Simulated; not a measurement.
## Simulated STM of Pb(110) with every third atom of each close-packed row removed

Aim: Tersoff-Hamann images and vacuum spectra of Pb(110) with every third atom of each close-packed row removed.

Method: plane-wave DFT, PBE-D3(BJ), built-in PAW, in the first sound run; inputs show where later runs differ.

## 1. Starting point

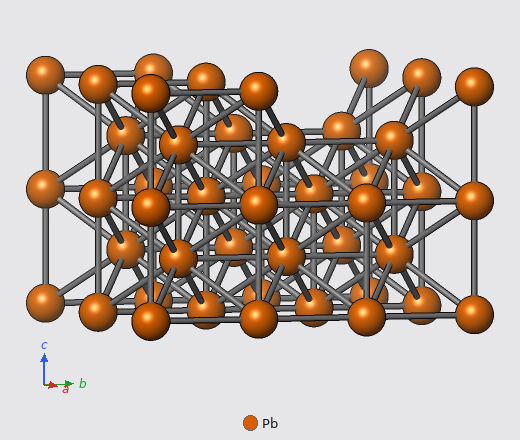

Start, viewed from the side, with the c axis up; lead orange. 2×1×1 cells are drawn. Some periodic images of atoms are drawn too.

The cell holds 14 atoms: 14 Pb. Cell: a = 4.950 Å, b = 10.501 Å, c = 24.000 Å, α = 90.0°, β = 90.0°, γ = 90.0°. Vacuum lies along c.

## 2. Relaxation

The structure is relaxed first, because levels and dipoles at a surface follow the positions of the outer atoms.

input.yaml reads:

```yaml
crystal:
  lattice:
    - [4.95, 0.0, 0.0]
    - [0.0, 10.5005357006, 0.0]
    - [0.0, 0.0, 24.0003571337]
  atoms:
    - { symbol: Pb, position: [0.0, 0.0, 0.3541613965] }
    - { symbol: Pb, position: [0.0, 0.33333333, 0.3541613965] }
    - { symbol: Pb, position: [0.0, 0.66666667, 0.3541613965] }
    - { symbol: Pb, position: [0.5, 0.16666667, 0.4270806983] }
    - { symbol: Pb, position: [0.5, 0.5, 0.4270806983] }
    - { symbol: Pb, position: [0.5, 0.83333333, 0.4270806983] }
    - { symbol: Pb, position: [0.0, 0.0, 0.5] }
    - { symbol: Pb, position: [0.0, 0.33333333, 0.5] }
    - { symbol: Pb, position: [0.0, 0.66666667, 0.5] }
    - { symbol: Pb, position: [0.5, 0.16666667, 0.5729193017] }
    - { symbol: Pb, position: [0.5, 0.5, 0.5729193017] }
    - { symbol: Pb, position: [0.5, 0.83333333, 0.5729193017] }
    - { symbol: Pb, position: [0.0, 0.0, 0.6458386035] }
    - { symbol: Pb, position: [0.0, 0.33333333, 0.6458386035] }
kpoints:
  mp_grid: { grid: [6, 3, 1] }
hamiltonian:
  xc: pbe
  dispersion: d3bj
scf:
  occupations: { method: fermi_dirac, width: 0.1 }
  convergence: { dr2_threshold: 1.0e-08 }
efield:
  axis: 3
  dipole_correction: true
  ramp_position: 0.97
  ramp_width: 0.06
relax:
  f_tol: 0.015
  max_steps: 90
  constraints: [{ sites: [0, 1, 2, 3, 4, 5] }]
output:
  write_potential: true
  write_density: true
  volumetric_format: npy
```

Launch:

```
$ dft run input.yaml --threads 4 --pin off --max-ram 12288MiB --backend cpu --events-out ev --progress --plain --runs-dir out
```

Numbers of over 12 decimals in the logs are rounded to 6 here.

Log:

```text
Engine: dft, aarch64-unknown-linux-gnu
Pseudopotentials: kind: paw
Pseudopotential: Pb, paw, valence charge 14, recommended cutoff 420 eV (normal), Pb.paw
Functional definition: PBE
  parameter kappa = 0.804
  parameter beta = 0.066725
  exchange = pbe_x(kappa = kappa, mu = beta*pi^2/3)
  correlation = pbe_c(beta = beta)
Crystal: 14 atoms, lattice volume = 1247.482 Å³
Basis set: ecut = 420 eV, 24423 PW (Γ), exchange–correlation on 72×144×324 points (8 copies of the dense FFT grid, shifted against one another)
Bands: 118, of which v1, the nominal top of the filled ones, is band 98 counted from 1 (97 counted from 0)
Symmetry: 4 space group operations
Space group: Pmm2 (ITA 25), of the structure as read, at distance tolerance 1.1e-4 Å
k-points: 8 of 18
Non-local potential: Pb, projectors of the file, l = 0: 2, l = 1: 2, l = 2: 2, l = 3: 2
PAW form: soft (Blöchl's): semilocal exchange-correlation on the pseudo side does not see the compensation charge
PAW one-centre angular grid: Pb, 590 points (default); XC on 64 Gauss nodes
Initial density: superposition of atomic densities (neutral atoms: chi_scale 0, normalization atom), corrected by the library's trained network
Initial wavefunctions: pseudopotential atomic-orbital guess
Functional: x = pbe(κ = 0.804, μ = 0.219515), c = pbe(β = 0.066725)
SCF iter   1: F=—  HF=-166691.429178 eV  |F-HF|=—  |Δ(HF+E_count)|=         —  Δρ=9.58e-4  dr2=8.21e-2  ethr=1.77e-3  p=-0.001 e·Å  D=-1.57e-4 V/Å  ΔV_dip=0.00 eV  dr2_dipole=7.62e-3  V_vac-E_F(+/−)=3.56/3.56 eV  ⟨swp⟩=8.1  Hψ=3931  notcnv=0  defer=4
efield: sawtooth ramp at fractional position 0.9700 (set: `efield.ramp_position`, or a place that a band, a saddle search or an elastic batch's reference lends), width 0.0600; the density the first Hamiltonian is built on has a dipole p = -0.001 e·Å; the dipole correction subtracts the counter field D = -1.57e-4 V/Å, which shifts the + side's vacuum level by +0.00 eV against the − side's; the planar-averaged density in the ramp window peaks in size at 1.5e-5 e/Å³
preconditioner: auto → LDOS  [metal: Δε(μ)=0.006 eV  Ē_g=15.472 eV  σ=0.100 eV  W_gap=0.01  n_scr=178 (ndim 8)  ℏωp=14.7 eV  f_vac=0.581  D(μ)=9.10/eV (n_scr^D=22)  β→1.0]
SCF iter   2: F=—  HF=-166691.430590 eV  |F-HF|=—  |Δ(HF+E_count)|=   1.41e-3  Δρ=4.53e-4  dr2=4.31e-3  ethr=4.19e-5  p=-0.006 e·Å  D=-8.71e-4 V/Å  ΔV_dip=0.02 eV  dr2_dipole=5.10e-5  V_vac-E_F(+/−)=3.63/3.61 eV  ⟨swp⟩=3.0  Hψ=2002  notcnv=0  defer=5
SCF iter   3: F=—  HF=-166691.431114 eV  |F-HF|=—  |Δ(HF+E_count)|=   5.25e-4  Δρ=3.15e-4  dr2=2.34e-3  ethr=2.20e-6  p=-0.004 e·Å  D=-6.16e-4 V/Å  ΔV_dip=0.01 eV  dr2_dipole=4.61e-6  V_vac-E_F(+/−)=3.63/3.62 eV  ⟨swp⟩=2.1  Hψ=1732  notcnv=0  defer=5
SCF iter   4: F=—  HF=-166691.430608 eV  |F-HF|=—  |Δ(HF+E_count)|=   5.06e-4  Δρ=9.27e-5  dr2=2.64e-4  ethr=1.19e-6  p=-0.004 e·Å  D=-5.21e-4 V/Å  ΔV_dip=0.01 eV  dr2_dipole=7.72e-7  V_vac-E_F(+/−)=3.64/3.62 eV  ⟨swp⟩=2.2  Hψ=1675  notcnv=0  defer=5
SCF iter   5: F=—  HF=-166691.430574 eV  |F-HF|=—  |Δ(HF+E_count)|=   3.36e-5  Δρ=3.03e-5  dr2=2.86e-5  ethr=1.35e-7  p=-0.003 e·Å  D=-4.49e-4 V/Å  ΔV_dip=0.01 eV  dr2_dipole=1.99e-9  V_vac-E_F(+/−)=3.64/3.63 eV  ⟨swp⟩=3.0  Hψ=1903  notcnv=0  defer=5
SCF iter   6: F=—  HF=-166691.430557 eV  |F-HF|=—  |Δ(HF+E_count)|=   1.75e-5  Δρ=5.52e-6  dr2=7.87e-7  ethr=1.46e-8  p=-0.003 e·Å  D=-4.26e-4 V/Å  ΔV_dip=0.01 eV  dr2_dipole=2.96e-9  V_vac-E_F(+/−)=3.64/3.63 eV  ⟨swp⟩=2.1  Hψ=1682  notcnv=0  defer=5
SCF iter   7: F=—  HF=-166691.430996 eV  |F-HF|=—  |Δ(HF+E_count)|=   4.39e-4  Δρ=1.51e-6  dr2=5.11e-8  ethr=4.01e-10  p=-0.003 e·Å  D=-4.19e-4 V/Å  ΔV_dip=0.01 eV  dr2_dipole=2.90e-9  V_vac-E_F(+/−)=3.64/3.63 eV  ⟨swp⟩=2.0  Hψ=1750  notcnv=0  defer=5
SCF iter   8: F=-166691.430996 eV  HF=-166691.430996 eV  |F-HF|=3.11e-9  |Δ(HF+E_count)|=   2.96e-8  Δρ=5.32e-7  dr2=5.66e-9  ethr=5.10e-12  p=-0.003 e·Å  D=-4.17e-4 V/Å  ΔV_dip=0.01 eV  dr2_dipole=3.99e-11  V_vac-E_F(+/−)=3.64/3.63 eV  ⟨swp⟩=10.8  Hψ=7001  notcnv=0
SCF 1 converged in 8 iterations: F = -166691.430996 eV  dr2 = 5.66e-9
  greatest PAW one-centre occupation: 0.979 electrons in one spin orbital (limit 2), on the Pb atom at site 13 (counted from 0), in its partial waves of l = 2
relax step   1: F+E_penalty+E_count = -166691.43099604 eV  Δ(F+E_penalty+E_count) = +0.000e0 eV  max|allowed force component| = 4.282e-1 eV/Å  Δτ_max = 0.0000 Å  (8 SCF iters, accepted)
Initial density: handed on by an earlier stage of this run
Initial wavefunctions: those handed on with the density
iter 1 solved again at ethr=1.16e-5 eV; its pass at ethr=3.10e-3 eV (dr2=2.28e-2 eV) is discarded
SCF iter   1: F=—  HF=-166691.498840 eV  |F-HF|=—  |Δ(HF+E_count)|=         —  Δρ=9.09e-4  dr2=2.39e-2  ethr=1.16e-5  p=-0.003 e·Å  D=-4.17e-4 V/Å  ΔV_dip=0.01 eV  dr2_dipole=3.75e-3  V_vac-E_F(+/−)=3.64/3.63 eV  ⟨swp⟩=1.9  Hψ=3521  notcnv=0  defer=5
efield: sawtooth ramp at fractional position 0.9700 (set: `efield.ramp_position`, or a place that a band, a saddle search or an elastic batch's reference lends), width 0.0600; the density the first Hamiltonian is built on has a dipole p = -0.003 e·Å; the dipole correction subtracts the counter field D = -4.17e-4 V/Å, which shifts the + side's vacuum level by +0.01 eV against the − side's; the planar-averaged density in the ramp window peaks in size at 4.9e-7 e/Å³
preconditioner: auto → LDOS  [metal: Δε(μ)=0.004 eV  Ē_g=15.529 eV  σ=0.100 eV  W_gap=0.01  n_scr=178 (ndim 8)  ℏωp=14.7 eV  f_vac=0.587  D(μ)=9.24/eV (n_scr^D=22)  β→1.0]
SCF iter   2: F=—  HF=-166691.496744 eV  |F-HF|=—  |Δ(HF+E_count)|=   2.10e-3  Δρ=2.68e-4  dr2=1.26e-3  ethr=1.16e-5  p=-0.015 e·Å  D=-2.22e-3 V/Å  ΔV_dip=0.05 eV  dr2_dipole=1.10e-4  V_vac-E_F(+/−)=3.68/3.63 eV  ⟨swp⟩=2.6  Hψ=1681  notcnv=0  defer=5
SCF iter   3: F=—  HF=-166691.496813 eV  |F-HF|=—  |Δ(HF+E_count)|=   6.90e-5  Δρ=1.51e-4  dr2=4.43e-4  ethr=6.43e-7  p=-0.016 e·Å  D=-2.35e-3 V/Å  ΔV_dip=0.06 eV  dr2_dipole=8.29e-6  V_vac-E_F(+/−)=3.68/3.63 eV  ⟨swp⟩=2.0  Hψ=1736  notcnv=0  defer=5
SCF iter   4: F=—  HF=-166691.496704 eV  |F-HF|=—  |Δ(HF+E_count)|=   1.09e-4  Δρ=2.81e-5  dr2=1.64e-5  ethr=2.26e-7  p=-0.016 e·Å  D=-2.28e-3 V/Å  ΔV_dip=0.05 eV  dr2_dipole=7.72e-7  V_vac-E_F(+/−)=3.68/3.63 eV  ⟨swp⟩=2.0  Hψ=1725  notcnv=0  defer=5
SCF iter   5: F=—  HF=-166691.497133 eV  |F-HF|=—  |Δ(HF+E_count)|=   4.29e-4  Δρ=1.74e-5  dr2=7.17e-6  ethr=8.35e-9  p=-0.016 e·Å  D=-2.25e-3 V/Å  ΔV_dip=0.05 eV  dr2_dipole=3.50e-7  V_vac-E_F(+/−)=3.68/3.63 eV  ⟨swp⟩=2.1  Hψ=1755  notcnv=0  defer=5
[...]
SCF iter   6: F=-166691.503871 eV  HF=-166691.503871 eV  |F-HF|=7.95e-9  |Δ(HF+E_count)|=   3.11e-8  Δρ=4.94e-7  dr2=6.11e-9  ethr=5.10e-12  p=-0.012 e·Å  D=-1.77e-3 V/Å  ΔV_dip=0.04 eV  dr2_dipole=2.26e-10  V_vac-E_F(+/−)=3.67/3.63 eV  ⟨swp⟩=8.5  Hψ=7624  notcnv=0
SCF 3 converged in 6 iterations: F = -166691.503871 eV  dr2 = 6.11e-9
  greatest PAW one-centre occupation: 0.979 electrons in one spin orbital (limit 2), on the Pb atom at site 1 (counted from 0), in its partial waves of l = 2
relax step   3: F+E_penalty+E_count = -166691.50387128 eV  Δ(F+E_penalty+E_count) = -6.739e-3 eV  max|allowed force component| = 3.170e-2 eV/Å  Δτ_max = 0.0292 Å  (6 SCF iters, accepted)
[...]
relax step   4: F+E_penalty+E_count = -166691.50187301 eV  Δ(F+E_penalty+E_count) = +1.998e-3 eV  max|allowed force component| = 1.020e-1 eV/Å  Δτ_max = 0.0271 Å  (6 SCF iters, rejected (line search))
SCF iter   1: F=—  HF=-166691.504358 eV  |F-HF|=—  |Δ(HF+E_count)|=         —  Δρ=1.22e-4  dr2=7.87e-4  ethr=3.46e-6  p=-0.009 e·Å  D=-1.34e-3 V/Å  ΔV_dip=0.03 eV  dr2_dipole=1.50e-4  V_vac-E_F(+/−)=3.66/3.63 eV  ⟨swp⟩=3.4  Hψ=2325  notcnv=0  defer=6
efield: sawtooth ramp at fractional position 0.9700 (set: `efield.ramp_position`, or a place that a band, a saddle search or an elastic batch's reference lends), width 0.0600; the density the first Hamiltonian is built on has a dipole p = -0.009 e·Å; the dipole correction subtracts the counter field D = -1.34e-3 V/Å, which shifts the + side's vacuum level by +0.03 eV against the − side's; the planar-averaged density in the ramp window peaks in size at 3.4e-7 e/Å³
preconditioner: auto → LDOS  [metal: Δε(μ)=0.004 eV  Ē_g=15.515 eV  σ=0.100 eV  W_gap=0.01  n_scr=178 (ndim 8)  ℏωp=14.7 eV  f_vac=0.586  D(μ)=9.21/eV (n_scr^D=22)  β→1.0]
SCF iter   2: F=—  HF=-166691.504274 eV  |F-HF|=—  |Δ(HF+E_count)|=   8.41e-5  Δρ=3.79e-5  dr2=2.80e-5  ethr=4.02e-7  p=-0.011 e·Å  D=-1.61e-3 V/Å  ΔV_dip=0.04 eV  dr2_dipole=2.03e-6  V_vac-E_F(+/−)=3.67/3.63 eV  ⟨swp⟩=2.0  Hψ=1238  notcnv=0  defer=6
SCF iter   3: F=—  HF=-166691.504265 eV  |F-HF|=—  |Δ(HF+E_count)|=   8.99e-6  Δρ=2.76e-5  dr2=1.31e-5  ethr=1.43e-8  p=-0.011 e·Å  D=-1.64e-3 V/Å  ΔV_dip=0.04 eV  dr2_dipole=3.63e-7  V_vac-E_F(+/−)=3.67/3.63 eV  ⟨swp⟩=2.4  Hψ=1757  notcnv=0  defer=6
SCF iter   4: F=—  HF=-166691.504701 eV  |F-HF|=—  |Δ(HF+E_count)|=   4.36e-4  Δρ=4.77e-6  dr2=4.28e-7  ethr=6.68e-9  p=-0.011 e·Å  D=-1.63e-3 V/Å  ΔV_dip=0.04 eV  dr2_dipole=1.38e-9  V_vac-E_F(+/−)=3.67/3.63 eV  ⟨swp⟩=2.0  Hψ=1726  notcnv=0  defer=6
SCF iter   5: F=—  HF=-166691.504701 eV  |F-HF|=—  |Δ(HF+E_count)|=   3.00e-7  Δρ=1.39e-6  dr2=4.51e-8  ethr=2.18e-10  p=-0.011 e·Å  D=-1.63e-3 V/Å  ΔV_dip=0.04 eV  dr2_dipole=3.04e-9  V_vac-E_F(+/−)=3.67/3.63 eV  ⟨swp⟩=2.0  Hψ=1739  notcnv=0  defer=6
SCF iter   6: F=-166691.504701 eV  HF=-166691.504701 eV  |F-HF|=1.08e-9  |Δ(HF+E_count)|=   1.66e-8  Δρ=4.66e-7  dr2=4.44e-9  ethr=5.10e-12  p=-0.011 e·Å  D=-1.62e-3 V/Å  ΔV_dip=0.04 eV  dr2_dipole=1.18e-10  V_vac-E_F(+/−)=3.67/3.63 eV  ⟨swp⟩=10.0  Hψ=6695  notcnv=0
SCF 5 converged in 6 iterations: F = -166691.504701 eV  dr2 = 4.44e-9
relax step   5: F+E_penalty+E_count = -166691.50470086 eV  Δ(F+E_penalty+E_count) = -8.296e-4 eV  max|allowed force component| = 7.638e-3 eV/Å  Δτ_max = 0.0115 Å  (6 SCF iters, accepted)
NSCF: frozen V_eff on 8 k-points
the band table was solved once a step of the walk had ended and its energy, with any forces and stress, was formed, with the checks that follow a solve (4331 applications of the Hamiltonian). They found nothing against the state; the energy, forces and stress were not computed again (output.eigenvalues in the input reference)
WARN: The output density's exchange-correlation potential varies sharply where the density is thin. Do not read a vacuum level from v_tot or v_xc, or from such a field of the output density. On a cell that repeats whose density bears no net charge and no dipole along the vacuum's axis use v_es (v_loc + v_h of the components); under efield.dipole_correction with no amplitude use v_es + v_field, which holds any externa [...]
SCF converged after 6 iterations
Free energy (F): -166691.504701 eV
Harris-Foulkes:  -166691.504701 eV  (|F-HF|=1.08e-9)
Internal energy: -166691.210518 eV  (E = F + TS)
E sigma→0 (E₀):  -166691.357609 eV
Entropy (-TS):   -0.294183 eV (-21.013 meV/atom)
Fermi energy:    1.325674 eV
Dipole field:    D = -0.001617 V/Å  (p = -0.011151 e·Å, saw-weighted, corrected)
Work function:   Φ+ = 3.6686 eV   Φ− = 3.6298 eV
Levels:          The Fermi level and band energies are counted from a zero that moves with the ramp; work functions are not
--- Per-component energies (eV) ---
  E_band       = -2392.717482
  E_kinetic    = 4035.491956
  E_local      = -131293.872234  (includes V_loc(G=0)·N_el)
  E_nonlocal   = 4893.239155
  E_hartree    = 63252.113294
  E_xc         = -3083.483598
  E_vxc        = -1844.640032  (∫ρ·V_xc dr)
  E_paw        = -145678.173843  (= ΣΔE_a)
  E_vpaw       = -4687.071700  (= ΣTr[D̂ρ^β])
  E_aug_tail   = 0.000677  (compensation charges beyond the density's cutoff)
  E_efield     = 0.000009  (sawtooth field / dipole correction)
  E_vefield    = -0.086283  (∫n·V_field dr)
  E_ewald      = 41187.454909
  E_disp       = -3.980843  (pairwise vdW)
  E_smearing   = -0.294183  (= −TS)
  E_closure    = 0.000000  (closes the sum)
  Σ components = -166691.504701   (vs F -166691.504701, Δ=0.00e0)
--- Forces (eV/Å), atoms counted from 1 ---
  atom   1  Pb     0.00000000     0.09138103     0.12541626
  atom   2  Pb     0.00000000    -0.09138103     0.12541626
  atom   3  Pb     0.00000000     0.00000000     0.21207543
  atom   4  Pb     0.00000000    -0.00000000    -0.22763988
  atom   5  Pb     0.00000000    -0.03641133    -0.11903910
  atom   6  Pb     0.00000000     0.03641133    -0.11903910
  atom   7  Pb     0.00000000     0.00686735     0.00173330
  atom   8  Pb     0.00000000    -0.00686735     0.00173330
  atom   9  Pb     0.00000000    -0.00000000    -0.00052248
  atom  10  Pb     0.00000000     0.00000000     0.00763845
  atom  11  Pb     0.00000000    -0.00232686    -0.00262131
  atom  12  Pb     0.00000000     0.00232686    -0.00262131
  atom  13  Pb     0.00000000    -0.00334364    -0.00126649
  atom  14  Pb     0.00000000     0.00334364    -0.00126649
  max |Σ_I F_I| component: 3.16e-6 eV/Å
--- Band table (eV; the first three rows and the last of 8) ---
  k-point 0: bands = [... 94 lower, 0.4360, 0.4950, 1.1221, 1.4416, 1.6214, 1.8785, 1.9470, 2.1087, ... 16 higher]
  k-point 1: bands = [... 94 lower, 0.5875, 0.8318, 0.8405, 1.2683, 1.4999, 1.8958, 2.1146, 2.1645, ... 16 higher]
  k-point 2: bands = [... 94 lower, 0.4742, 1.2390, 1.2796, 1.3254, 1.4930, 1.5405, 1.5532, 1.8744, ... 16 higher]
  k-point 7: bands = [... 94 lower, 0.6782, 0.7125, 0.7727, 0.7801, 1.0340, 1.3285, 1.9910, 2.2613, ... 16 higher]
--- Relaxed structure (5 steps of the walk, 4 accepted, 0 SCFs on fresh bases) ---
  F+E_penalty+E_count = -166691.50470086 eV   max|allowed force component| = 7.638e-3 eV/Å
  atoms:
    - { symbol: Pb, position: [0.0, 1.666666669754489e-9, 0.3541613965] }
    - { symbol: Pb, position: [0.0, 0.333333, 0.3541613965] }
    - { symbol: Pb, position: [0.0, 0.666667, 0.3541613965] }
    - { symbol: Pb, position: [0.5, 0.166667, 0.4270806983] }
    - { symbol: Pb, position: [0.5, 0.500000, 0.4270806983] }
    - { symbol: Pb, position: [0.5, 0.833333, 0.4270806983] }
    - { symbol: Pb, position: [0, 2.8110566391472186e-5, 0.499815] }
    - { symbol: Pb, position: [0, 0.333305, 0.499815] }
    - { symbol: Pb, position: [0.0, 0.666667, 0.499312] }
    - { symbol: Pb, position: [0.5, 0.166667, 0.573775] }
    - { symbol: Pb, position: [0.5, 0.497244, 0.571365] }
    - { symbol: Pb, position: [0.5, 0.836090, 0.571365] }
    - { symbol: Pb, position: [0, 0.00320359, 0.641015] }
    - { symbol: Pb, position: [0, 0.330130, 0.641015] }
```

Elapsed: 3 min, on 4 threads of Arm Neoverse V1, shared host; peak memory 3 GiB.

Step by step:

```tsv
step	energy less that of the first step (eV)	largest force component (eV/Å)
1	0.0000	0.4282
2	-0.0661	0.0990
3	-0.0729	0.0317
4	-0.0709	0.1020
5	-0.0737	0.0076
```

Relaxation step 4 was tried and not accepted.

The run keeps the 4 symmetry operations that it works with, so distortions that break them were not tested.

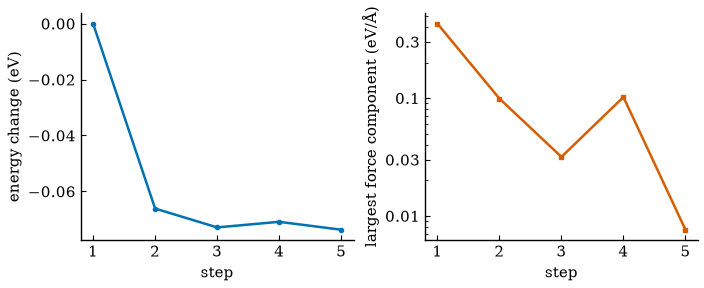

Energy and largest force along the relaxation.

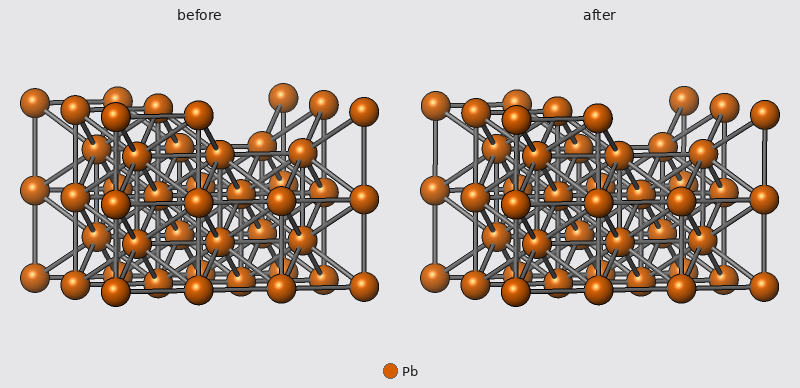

Before and after, at one scale.

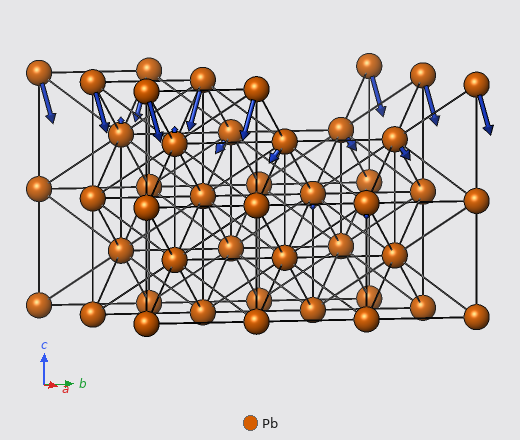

Displacements in the relaxation, exaggerated; the longest in the cell stands for 0.12 Å. 2×1×1 cells are drawn. Some periodic images of atoms are drawn too.

The atoms that moved most (Å):

```tsv
atom	dx	dy	dz	length
Pb13	0.000	0.034	-0.116	0.121
Pb14	0.000	-0.034	-0.116	0.121
Pb12	0.000	0.029	-0.037	0.047
Pb11	0.000	-0.029	-0.037	0.047
Pb10	0.000	0.000	0.021	0.021
Pb9	0.000	0.000	-0.017	0.017
```

This step gave:

| Quantity | Value |
| --- | --- |
| energy at zero smearing | -166691.3576 eV |
| work function, upper face | 3.669 eV |
| work function, lower face | 3.630 eV |
| dipole along the normal | -0.01115 e·Å |
| step between the vacuum levels | 0.03883 eV |

The relaxation took 5 steps and lowered the energy by 0.074 eV; the largest force on the free atoms ends at 0.0076 eV/Å.

The work function of the upper face is 3.67 eV.

(Continued in part 2 of 3.)

[Logs are printed without paths, hosts, clocks, repeated set-up lines and the standing remarks that a program may print on its own settings, such as how far it seeks lower states.]

[Hosts, paths, dates, database ids (printed as entryN), source tags and the programs' standing remarks are cut or masked in the printed files.]
